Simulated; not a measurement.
# BeH2 (model cell, started as CdI2 type): phonons and vibrational spectra, part 2 of 3

Wanted: phonon frequencies of BeH2 (model cell, started as CdI2 type) and what follows from them.

DFT PBEsol, scalar-relativistic, plane waves, PAW.

So far. Step 4 (Relaxing to small forces for the phonons): The largest force component left is 0.22 meV/Å and the pressure is -0.001 GPa, within the tolerances set. The cell now holds 6.32 Å³/atom. The relaxed cell has a = 2.310, c = 4.102 Å (conventional setting).

The structure was built from a prototype and need not be the compound's stable phase.

## 5. Modes at Γ

The zone centre comes first: it holds the modes that light can see, as far as symmetry allows. The response to a homogeneous field gives the Born charges and the dielectric tensor, and its change with displacement the Raman tensors.

Input file input.yaml:

```yaml
crystal:
  lattice:
    - [2.310161642, 0.0, 0.0]
    - [-1.155080821, 2.0006586688, 0.0]
    - [0.0, 0.0, 4.1024595953]
  atoms:
    - { symbol: Be, position: [0.0, 0.0, 0.0] }
    - { symbol: H, position: [0.3333333333, 0.6666666667, 0.2150500947] }
    - { symbol: H, position: [0.6666666667, 0.3333333333, 0.7849499053] }
kpoints:
  mp_grid: { grid: [12, 12, 6] }
hamiltonian:
  xc: pbesol
scf:
  occupations: { method: fixed }
output:
  eigenvalues: true
phonons:
  method: dfpt
  dielectric: true
  rigid_motions: translations
  raman: true
```

Launch:

```
> dft run input.yaml --threads 4 --pin off --max-ram 7168MiB --backend cpu --events-out ev --progress --plain --runs-dir out
```

Numbers of over 12 decimals in the logs are rounded to 6 here.

The program printed:

```text
[...]
Crystal: 3 atoms, lattice volume = 18.961 Å³
Basis set: ecut = 420 eV, 373 PW (Γ), exchange–correlation on 32×32×60 points (8 copies of the dense FFT grid, shifted against one another)
Bands: 6, of which v1, the nominal top of the filled ones, is band 2 counted from 1 (1 counted from 0)
Symmetry: 12 space group operations
k-points: 242 of 864 (irreducible under 2 space group operations, time reversal used)
[...]
SCF iter   1: F=—  HF=-121.560456 eV  |F-HF|=—  |Δ(HF+E_count)|=         —  Δρ=6.76e-3  dr2=4.85e-3  ethr=1.77e-3  ⟨swp⟩=4.9  Hψ=11907  notcnv=0  defer=385
[...]
SCF iter   7: F=-121.559716 eV  HF=-121.559716 eV  |F-HF|=8.24e-13  |Δ(HF+E_count)|=  2.52e-11  Δρ=8.07e-8  dr2=1.88e-12  ethr=2.50e-12  ⟨swp⟩=5.4  Hψ=4216  notcnv=0
SCF 1 converged in 7 iterations: F = -121.559716 eV  dr2 = 1.88e-12
[...]
DFPT response loops at Γ: preconditioner auto → none (the input reference at scf.mixing.eps_inf says where Resta's filter doesn't serve); β = 0.50; Broyden in place of MSR1
── the response to a field inside a basis, on 20×20×10 k-points: an SCF that follows is theirs, and a resumed run solves both again ──
Bands: 3, of which v1, the nominal top of the filled ones, is band 2 counted from 1 (1 counted from 0)
k-points: 1050
[...]
Eigensolver: Dense (1050 Hₖ)
SCF iter   1: F=—  HF=-121.562098 eV  |F-HF|=—  |Δ(HF+E_count)|=         —  Δρ=4.05e-4  dr2=3.75e-6  ethr=1.00e-1
[...]
SCF iter   5: F=-121.562108 eV  HF=-121.562108 eV  |F-HF|=2.79e-12  |Δ(HF+E_count)|=  7.92e-11  Δρ=1.27e-7  dr2=1.23e-12  ethr=6.78e-12
SCF 1 converged in 5 iterations: F = -121.562108 eV  dr2 = 1.23e-12
[...]
SCF converged after 7 iterations
Free energy (F): -121.559716 eV
[...]
Internal energy: -121.559716 eV  (E = F + TS)
E sigma→0 (E₀):  -121.559716 eV
Fermi energy:    1.129476 eV
[...]
--- Band table (eV; the first three rows and the last of 242) ---
[...]
--- Phonons (Γ-DFPT): 4 representative perturbations + reference, on 242 of 864 k-points (Σ response iterations 14) ---
  k mesh reduced under 2 symmetry operations, with k and −k counted as one. Each operation leaves every solved perturbation unchanged. A smaller set is not considered because the run solves the response to a homogeneous field
  ASR residual: 4.180e-5 → 0.000e0 eV/Å²; symmetrization residual: 7.235e-6 eV/Å²
  ASR residual per site (eV/Å²): 2.73e-5 4.18e-5 4.18e-5
  Γ frequencies (cm⁻¹): 0.00 0.00 0.00 757.39 757.39 1293.38 1293.38 1309.79 1369.21
  ε∞ (high-frequency dielectric tensor):
        6.394270     0.000000     0.000000
        0.000000     6.394270     0.000000
        0.000000    -0.000000     3.356856
  ε⁰ (static dielectric tensor: ions relaxed, cell fixed):
       19.731826     0.000000     0.000000
        0.000000    19.731826     0.000000
        0.000000     0.000000     3.645021
  ε⁰ − ε∞ (ionic part):
       13.337555     0.000000     0.000000
        0.000000    13.337555     0.000000
        0.000000     0.000000     0.288164
  softest optical mode at Γ: 757.39 cm⁻¹; the repairs (sum rule, projections) moved no ω² at Γ by more than (5.37 cm⁻¹)²
  Born effective charges Z* (e; rows j = field, columns β = displacement):
    site 0:
         2.20386    0.00000    0.00000
        -0.00000    2.20386   -0.00000
         0.00000   -0.00000    0.56021
    site 1:
        -1.10193   -0.00000   -0.00000
         0.00000   -1.10193    0.00000
        -0.00000    0.00000   -0.28010
    site 2:
        -1.10193   -0.00000   -0.00000
         0.00000   -1.10193    0.00000
        -0.00000    0.00000   -0.28010
  Z* charge neutrality: 8.100e-4 e pre-enforcement
  solved inside a basis spanned on kpoints, on 20×20×10 k-points transformed towards the longest dipole: ε∞ is read to err by 2.1e-2, Z* by 9.2e-3 e (field_mesh: kpoints solves on kpoints); Z* is corrected for what the basis lacks
  Raman tensors (in the event stream and the table raman_tensors.tsv): an entry may err by 2.0e-2 Å², one of the second-order susceptibility by 4.7e-20 pm/V (basis, points and sum rule); their sum over the sites missed zero by 2.220e-16 Å² ahead of its enforcement
  optical modes at Γ without the LO–TO term, one row a degenerate level:
      ω (cm⁻¹)  modes    IR ((D/Å)²/amu)  static Raman (Å⁴/amu)  depolarisation
        757.39      2           136.0323                 0.0000               —
       1293.38      2             0.0000               104.8185           0.750
       1309.79      1             4.3948                 0.0000               —
       1369.21      1             0.0000               908.5059           0.000
  optical modes at Γ + LO–TO along q̂ = [1.0000, 0.0000, 0.0000]:
      ω (cm⁻¹)  modes    IR ((D/Å)²/amu)  static Raman (Å⁴/amu)  depolarisation
        757.39      1            68.0161                 0.0000               —
       1293.38      2             0.0000               104.8185           0.750
       1309.79      1             4.3948                 0.0000               —
       1330.47      1            68.0161                 0.0000               —
       1369.21      1             0.0000               908.5059           0.000
  optical modes at Γ + LO–TO along q̂ = [0.0000, 1.0000, 0.0000]:
      ω (cm⁻¹)  modes    IR ((D/Å)²/amu)  static Raman (Å⁴/amu)  depolarisation
        757.39      1            68.0161                 0.0000               —
       1293.38      2             0.0000               104.8185           0.750
       1309.79      1             4.3948                 0.0000               —
       1330.47      1            68.0161                 0.0000               —
       1369.21      1             0.0000               908.5059           0.000
  optical modes at Γ + LO–TO along q̂ = [0.0000, 0.0000, 1.0000]:
      ω (cm⁻¹)  modes    IR ((D/Å)²/amu)  static Raman (Å⁴/amu)  depolarisation
        757.39      2           136.0323                 0.0000               —
       1293.38      2             0.0000               104.8185           0.750
       1364.85      1             4.3948                 0.0000               —
       1369.21      1             0.0000               908.5059           0.000
```

The job ended after 3.4 min (4 threads of Arm Neoverse N1, shared host; peak memory 1.5 GiB).

Numbers from this step:

* sum-rule residual before enforcement: 4.18e-5 eV/Å²
* miss of the charge sum rule: 8.10e-4 e
* estimated error of the dielectric tensor: 0.02104
* estimated error of the Born charges: 0.009164 e
* point group: -3m
* highest optical mode at the zone centre (no LO-TO term): 1369 cm⁻¹
* lowest optical zone-centre mode: 757.4 cm⁻¹
* mean high-frequency dielectric constant: 5.382
* largest Born charge (third of the trace): 1.656 e
* mean static dielectric constant: 14.37
* top of the zone-centre spectrum with the field: 1369 cm⁻¹

Without the LO-TO term. Patterns of degenerate modes are one choice out of their space. The modes at Γ (shares of kinetic energy by element, %):

```tsv
mode	frequency (cm⁻¹)	symmetry	Be %	H %
1	0.0	acoustic	82	18
2	0.0	acoustic	82	18
3	0.0	acoustic	82	18
4	757.4	Eu	18	82
5	757.4	Eu	18	82
6	1293.4	Eg	0	100
7	1293.4	Eg	0	100
8	1309.8	A2u	18	82
9	1369.2	A1g	0	100
```

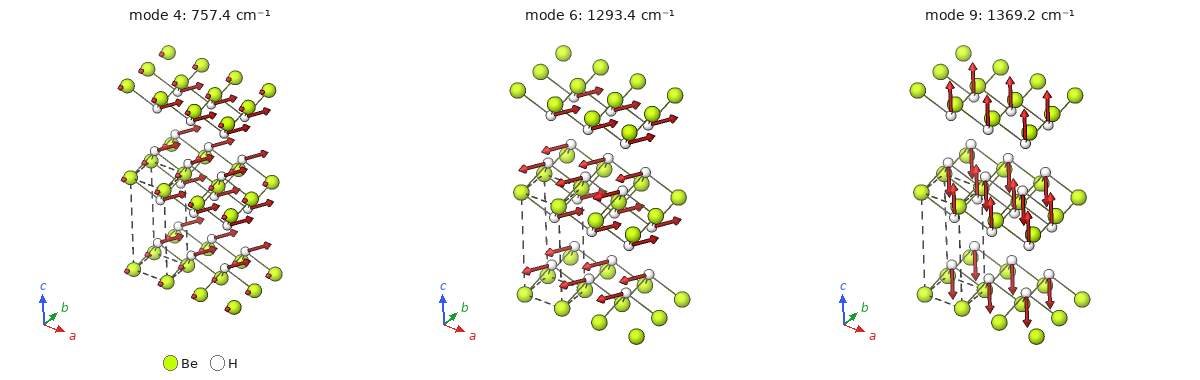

Displacement patterns of modes 4, 6 and 9 at Γ; arrows are exaggerated. Bonds to atoms that aren't drawn are left out. 3×2×2 cells are drawn. Some periodic images of atoms are drawn too.

Optical modes at the zone centre, without and with the macroscopic field of the longitudinal modes; each column is sorted by frequency, so a row need not hold one and the same mode. Modes with and without the field, by row:

```tsv
rank among optical modes	no field (cm⁻¹)	q along (1, 0, 0) (cm⁻¹)	q along (0, 0, 1) (cm⁻¹)
1	757.4	757.4	757.4
2	757.4	1293	757.4
3	1293	1293	1293
4	1293	1310	1293
5	1310	1330	1365
6	1369	1369	1369
```

Born charge (rows field, columns displacement) (e), principal values of the symmetric part by kind of site:

```tsv
atom	atoms with these values	low	middle	high	mean
Be1	1	0.56	2.20	2.20	1.66
H2	2	-1.10	-1.10	-0.28	-0.83
```

In full for H2:

```
-1.10  0.00  0.00
 0.00 -1.10  0.00
 0.00  0.00 -0.28
```

High-frequency dielectric tensor:

```
6.39 0.00 0.00
0.00 6.39 0.00
0.00 0.00 3.36
```

Static dielectric tensor (ions relaxed, fixed cell):

```
19.73  0.00  0.00
 0.00 19.73  0.00
 0.00  0.00  3.65
```

Transverse modes. Lines of the infrared spectrum (strongest = 100):

```tsv
position (cm⁻¹)	label	relative intensity
757	Eu	100
1293	Eg	0.0
1310	A2u	3.2
1369	A1g	0.0
```

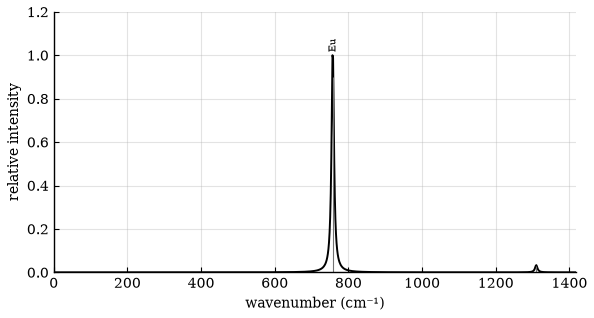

The infrared spectrum, broadened with Lorentzians of width 8 cm⁻¹; bars mark the lines.

Activity x (w_L - w)^4 (n + 1)/w, 532 nm, 300 K; modes without the macroscopic field alone. Lines of the Raman spectrum (strongest = 100):

```tsv
position (cm⁻¹)	label	relative intensity
757	Eu	0.0
1293	Eg	12
1310	A2u	0.0
1369	A1g	100
```

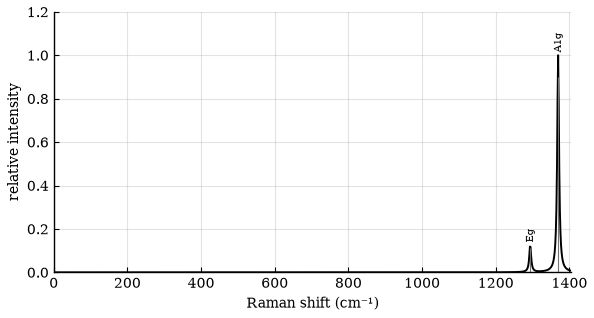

The Raman spectrum, broadened with Lorentzians of width 6 cm⁻¹; bars mark the lines.

Before it was imposed, the acoustic sum rule was missed by 4.2e-5 eV/Å² and the charge sum rule by 8.1e-4 e. Small misses are needed for a sound result but don't prove that mesh and cutoff are converged. The lowest optical mode is real, 757 cm⁻¹.

## 6. The dispersion

Stability and thermal properties need the whole zone. Linear response on a 6×6×2 q mesh gives force constants as far as a supercell of that size would, and the tensors from the zone-centre run are typed in so that the long-range dipole term is interpolated apart.

input.yaml, the sections that differ from step 5:

```yaml
phonons:
  method: dfpt
  qmesh: [6, 6, 2]
  temperatures: { t_max: 1000, t_step: 50 }
  qpath:
    path:
      - [[0.0, 0.0, 0.0], [0.5, 0.0, 0.0], [0.33333333, 0.33333333, 0.0], [0.0, 0.0, 0.0], [0.0, 0.0, 0.5], [0.5, 0.0, 0.5], [0.33333333, 0.33333333, 0.5], [0.0, 0.0, 0.5]]
      - [[0.5, 0.0, 0.5], [0.5, 0.0, 0.0]]
      - [[0.33333333, 0.33333333, 0.5], [0.33333333, 0.33333333, 0.0]]
    npoints: 10
  non_analytic_term:
    high_frequency_dielectric_tensor: [[6.3943, 0.0, 0.0], [0.0, 6.3943, 0.0], [0.0, 0.0, 3.3569]]
    born_effective_charges:
      - { species: Be, tensor: [[2.2039, 0.0, 0.0], [0.0, 2.2039, 0.0], [0.0, 0.0, 0.5602]] }
      - { species: H, tensor: [[-1.1019, 0.0, 0.0], [0.0, -1.1019, 0.0], [0.0, 0.0, -0.2801]] }
      - { species: H, tensor: [[-1.1019, 0.0, 0.0], [0.0, -1.1019, 0.0], [0.0, 0.0, -0.2801]] }
    source: "zone-centre run at this cell"
# crystal, kpoints, hamiltonian, scf, output: as in step 5
```

The program printed:

```text
Warning: phonons: the dynamical matrix that this run interpolates holds no multipole term above the dipole-dipole one, and a site of this crystal is no centre of inversion, so its interpolated transverse optical and acoustic branches and sound speeds can stay off near Gamma, and the density of states and the thermodynamics with them. What a run solves at a wave vector of phonons.qpoints, Gamma apart, where the deck admits one, is free of this, and under fd what a larger phonons.supercell samples
[...]
Crystal: 3 atoms, lattice volume = 18.961 Å³
Basis set: ecut = 420 eV, 373 PW (Γ), exchange–correlation on 32×32×60 points (8 copies of the dense FFT grid, shifted against one another)
Bands: 6, of which v1, the nominal top of the filled ones, is band 2 counted from 1 (1 counted from 0)
Symmetry: 12 space group operations
k-points: 100 of 864
[...]
SCF iter   1: F=—  HF=-121.560456 eV  |F-HF|=—  |Δ(HF+E_count)|=         —  Δρ=6.76e-3  dr2=4.85e-3  ethr=1.77e-3  ⟨swp⟩=5.0  Hψ=4919  notcnv=0  defer=154
[...]
SCF iter   7: F=-121.559716 eV  HF=-121.559716 eV  |F-HF|=9.09e-13  |Δ(HF+E_count)|=  2.28e-11  Δρ=8.92e-8  dr2=2.07e-12  ethr=1.00e-12  ⟨swp⟩=6.3  Hψ=2991  notcnv=0
SCF 1 converged in 7 iterations: F = -121.559716 eV  dr2 = 2.07e-12
[...]
NSCF: frozen V_eff on 100 k-points
[...]
DFPT response loops at q = (0, 0, 0) (fractional): preconditioner auto → none (the input reference at scf.mixing.eps_inf says where Resta's filter doesn't serve); β = 0.50; Broyden in place of MSR1
[...]
WARN: phonons: 24 modes above zero would be rigid motions if what is in doubt were free, and are counted in the zero-point energy, free energy, entropy and heat capacity. With what each adds to F at 1000 K, by the weight of its row in the mesh: 10.27 cm⁻¹ (-0.000 eV; rigid weight 1.000, of which rotation 0.000), 10.27 cm⁻¹ (-0.000 eV; rigid weight 1.000, of which rotation 0.000), 20.13 cm⁻¹ (-0.000 eV; rigid weight 1.000, of which rotation 0.000), 20.13 cm⁻¹ (-0.000 eV; rigid weight 1.000, of which rotation 0.000), 20.74 cm⁻¹ (-0.000 eV; rigid weight 1.000, of which rotation 0.000), 29.19 cm⁻¹ (-0.000 eV; [rest of the remark cut]
SCF converged after 7 iterations
Free energy (F): -121.559716 eV
[...]
Internal energy: -121.559716 eV  (E = F + TS)
E sigma→0 (E₀):  -121.559716 eV
Fermi energy:    1.129476 eV
[...]
--- Band table (eV; the first three rows and the last of 100) ---
[...]
--- Phonons (Γ-DFPT): 4 representative perturbations + reference (Σ response iterations 14) ---
  ASR residual: 4.819e-5 → 0.000e0 eV/Å²; symmetrization residual: 5.251e-8 eV/Å²
  ASR residual per site (eV/Å²): 2.80e-5 4.82e-5 4.82e-5
  Γ frequencies (cm⁻¹): 0.00 0.00 0.00 757.39 757.39 1293.38 1293.38 1309.79 1369.21
--- Phonons (arbitrary-q DFPT): 14 irreducible q on the 6×6×2 mesh ---
  q = [0.0000, 0.0000, 0.0000] (star 1, of the zone-centre solve; hermiticity 1.01e-8, symmetrization 5.64e-15): -0.00 -0.00 0.00 757.39 757.39 1293.38 1293.38 1309.79 1369.21
  q = [0.0000, 0.0000, -0.5000] (star 1, 4 solved perturbations in 684 linear systems a pass and spin channel, the states on 242 of 864 k-point pairs; hermiticity 1.02e-8, symmetrization 2.65e-11): 52.27 52.27 106.38 770.66 770.66 1289.08 1289.08 1367.90 1367.92
  q = [0.0000, 0.1667, 0.0000] (star 6, 6 solved perturbations on 468 of 864 k-point pairs; hermiticity 1.29e-8, symmetrization 4.62e-10): 119.51 200.54 358.75 870.92 1153.29 1248.61 1311.26 1348.33 1359.07
[...]
sum rule: each row above includes the acoustic sum rule's correction from the zone centre's row sums; it moved no ω² by more than (3.61 cm⁻¹)²
  mesh force constants: q→R imaginary residual 1.07e-18; ASR residual 4.819e-5 → 0.000e0 eV/Å²; symmetrization residual 7.105e-15 eV/Å²
  interpolated dispersion: 94 rows × 9 modes
  density of states and harmonic sums: on the 30×30×16 q-mesh, interpolated from the force constants of a 6×6×2 supercell (with the dipole–dipole term of supplied tensors)
  largest difference from the sums on the solved wave vectors: F 6.94e-3 eV, S 1.06e-5 and C_V 3.45e-6 eV/K
  zero-point energy: 0.525171 eV/cell   skipped modes (ω ≤ 0): 3   rigid motions above zero, counted: 24   left out of the sums: 2.31e-5 of the cell's modes: C_V's classical limit lies that fraction below 3 k_B per atom; for a crystal, a wire or a layer, F and S can be off by more, and a phonons.interpolated_qmesh denser along its periods is the remedy for the sampling
```

Wall time 3.9 min (4 threads); peak memory 0.5 GiB; 5.2 min of CPU time.

Numbers from this step:

* sum-rule residual before enforcement: 4.82e-5 eV/Å²
* lowest frequency on the path: 0 cm⁻¹
* highest frequency on the path or at a solved wavevector: 1444 cm⁻¹
* mean frequency: 941.3 cm⁻¹
* Debye temperature (second moment): 1913 K
* logarithmic mean frequency: 799 cm⁻¹
* lowest mode on the q mesh (acoustic modes at Γ apart): 52.27 cm⁻¹
* zero-point energy per atom: 175.1 meV
* heat capacity at 300 K: 7.988 J/(mol atoms K)
* vibrational entropy at 300 K: 5.659 J/(mol atoms K)

Frequencies (cm⁻¹) solved at each irreducible wavevector; negative means imaginary. Frequencies by wavevector, by row:

```tsv
q in reciprocal lattice units	star	mode 1	mode 2	mode 3	mode 4	mode 5	mode 6	mode 7	mode 8	mode 9
0 0 0	1	0	0	0	757.4	757.4	1293	1293	1310	1369
0 0 -0.5	1	52.3	52.3	106.4	770.7	770.7	1289	1289	1368	1368
0 0.1667 0	6	119.5	200.5	358.8	870.9	1153	1249	1311	1348	1359
0 0.1667 -0.5	6	154.2	202.3	341.8	872.1	1161	1235	1244	1338	1359
0 0.3333 0	6	269.9	296.1	611.7	1013	1086	1188	1264	1340	1394
0 0.3333 -0.5	6	284.2	294.6	601.3	1013	1090	1181	1263	1348	1387
0 -0.5 0	3	313.2	345.2	701.4	1042	1128	1182	1200	1347	1412
0 -0.5 -0.5	3	319.2	342.9	695	1047	1143	1174	1194	1354	1412
0.1667 0.1667 0	6	225.7	342	543.1	976.5	1057	1228	1302	1323	1383
0.1667 0.1667 -0.5	6	241.2	350.2	525	976.2	1057	1219	1317	1322	1369
0.1667 0.3333 0	12	302.8	447.1	656.2	1064	1092	1186	1264	1325	1422
0.1667 0.3333 -0.5	12	308.9	449.8	649.8	1064	1095	1180	1273	1334	1420
0.3333 0.3333 0	2	321.6	589	589	1124	1124	1134	1292	1292	1444
0.3333 0.3333 -0.5	2	324.4	588.8	588.8	1122	1122	1135	1303	1303	1442
```

Interpolated from a 6×6×2 q mesh, rough between the solved points, with the LO-TO term (at Γ the limit along the path; where Γ stands inside the path, tables give the limit on arrival). Phonon branches along the path, in cm⁻¹:

```tsv
point	branch 1	branch 2	branch 3	branch 4	branch 5	branch 6	branch 7	branch 8	branch 9
Γ	0	0	0	757	1293	1293	1310	1330	1369
M	313	345	701	1042	1128	1182	1200	1347	1412
K	322	589	589	1124	1124	1134	1292	1292	1444
Γ	0	0	0	757	1293	1293	1310	1330	1369
A	52	52	106	771	771	1289	1289	1368	1368
L	319	343	695	1047	1143	1174	1194	1354	1412
H	324	589	589	1122	1122	1135	1303	1303	1442
A	52	52	106	771	771	1289	1289	1368	1368
jump to L	319	343	695	1047	1143	1174	1194	1354	1412
M	313	345	701	1042	1128	1182	1200	1347	1412
jump to H	324	589	589	1122	1122	1135	1303	1303	1442
K	322	589	589	1124	1124	1134	1292	1292	1444
```

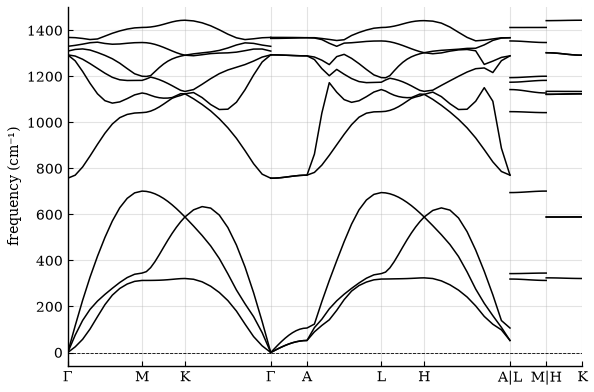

Phonon branches along the path.

[end of part 2 of 3]

[Logs are printed without paths, hosts, clocks, repeated set-up lines and the standing remarks that a program may print on its own settings, such as how far it seeks lower states.]

[Hosts, paths, dates, database ids (printed as entryN), source tags and the programs' standing remarks are cut or masked in the printed files.]
